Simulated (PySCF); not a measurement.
```xyz
20
charge 0, multiplicity 1
C    -2.3482   -0.9245    0.2259
C    -0.9831   -0.9153   -0.4419
C    -0.0554    0.2055    0.0194
C    -0.5821    1.5919   -0.3106
N     1.2381    0.0309   -0.6181
C     2.1596   -0.8941   -0.0112
C     2.3904    0.5707    0.0554
H    -2.9362   -1.7992   -0.0899
H    -2.2593   -0.9657    1.3238
H    -2.9376   -0.0292   -0.0242
H    -0.4738   -1.8751   -0.2508
H    -1.0868   -0.8419   -1.5378
H     0.0500    0.1266    1.1284
H     0.1341    2.3652    0.0058
H    -0.7309    1.6926   -1.3968
H    -1.5371    1.7920    0.1959
H     2.7416   -1.5256   -0.6909
H     1.8547   -1.3871    0.9224
H     2.2379    1.0480    1.0334
H     3.1472    1.0521   -0.5733
```

What structure does this define?

It has 20 atoms: 6 carbon, 13 hydrogen and 1 nitrogen (C₆H₁₃N). Its SMILES string is `CC[C@H](C)N1CC1`. Independent rings (smallest set): 1 of 3 members. Among its groups: tertiary amine. This geometry has C1 symmetry. Coordination, clear cases only: 4 C tetrahedral; 1 N trigonal pyramidal.

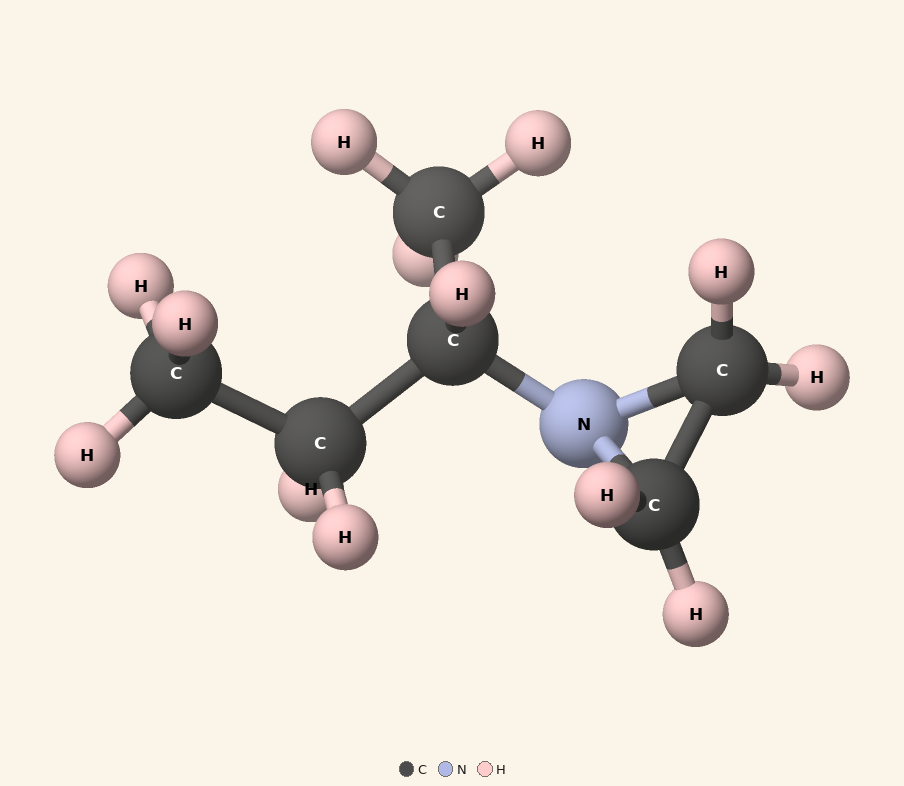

Source: calculation with PySCF.

Cost: the B3LYP/pcJ-1 indirect spin-spin coupling run behind this (20 atoms in its input) took 2.1 min (wall time) on one thread (processor not recorded).
